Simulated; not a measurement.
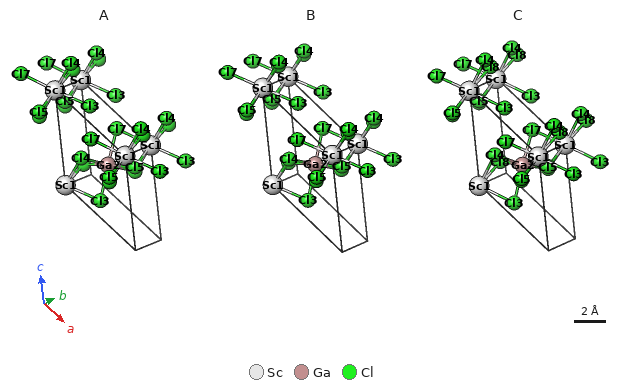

3 geometries from one relaxation of a crystal of ScGaCl6 (built on the KCrF6-148 type type), in shuffled order. Style: ball-and-stick. Shown: the cell of the calculation, slightly off an axis.

Case: shaken.

All numbers below come from an electronic-structure code, DFT, PBEsol, plane waves, PAW. Set-up: plane-wave cutoff 420 eV; k-point mesh 4 × 4 × 4; occupations fermi dirac; smearing width 0.05 eV; no spin polarisation; cell and atoms relaxed; force threshold 0.01 eV/Å; at most 120 steps.

### Put them in the order of the run, from the start to the converged end.

C, A, B. They are steps 0, 2, 10, at +85.9 meV per atom, +4.4 meV per atom relative to the last. After 8 accepted moves (10 points after the start) the energy has fallen by 85.9 meV per atom. The largest force component goes from 1.3 to 0.0057 eV/Å. Pressure: −1.03 GPa at the start and 0.00 GPa at the end. The line search rejected the trial step at point 8 of the run, counted from 0. At 1 point the geometry stayed and the basis and grid were re-selected for the new cell (energy shift of less than 0.05 meV per atom at most each time). A Cl atom moves most relative to the cell: 0.40 Å along [1 −1 −1]. By element the largest moves are Cl 0.40 Å, Ga 0.15 Å, Sc 0.13 Å. The volume changes by +0.7 %, with a 7.021 → 7.111 Å (+1.3 %), b 7.197 → 7.129 Å (−0.9 %), c 6.967 → 7.102 Å (+1.9 %), β 111.4° → 112.2°. Near-neighbour distances that change, for instance: Cl–Sc 2.778 → 2.479 Å, Cl–Sc 2.715 → 2.479 Å, Cl–Sc 2.321 → 2.479 Å, Cl–Sc 2.630 → 2.479 Å. Bond angles that change, for instance: Cl–Ga–Cl 163.1° → 179.9°, Cl–Ga–Cl 80.9° → 93.0°, Cl–Sc–Cl 169.6° → 179.9°. Within 0.06 Å the space group is P1 at the start and R-3 at the end; at a tighter tolerance it can be lower.

Cost: the PBEsol relaxation behind this (8 atoms in its input) took 3.1 min of wall time on 4 threads of Intel Xeon at 2.5 GHz (Skylake/Cascade Lake), with a peak memory of 0.76 GiB. Command: `dft run input.yaml --threads 4 --pin off --max-ram 4608MiB --backend cpu --events-out ev --progress --plain --runs-dir out`. The host was shared with other jobs. The program was a development build.
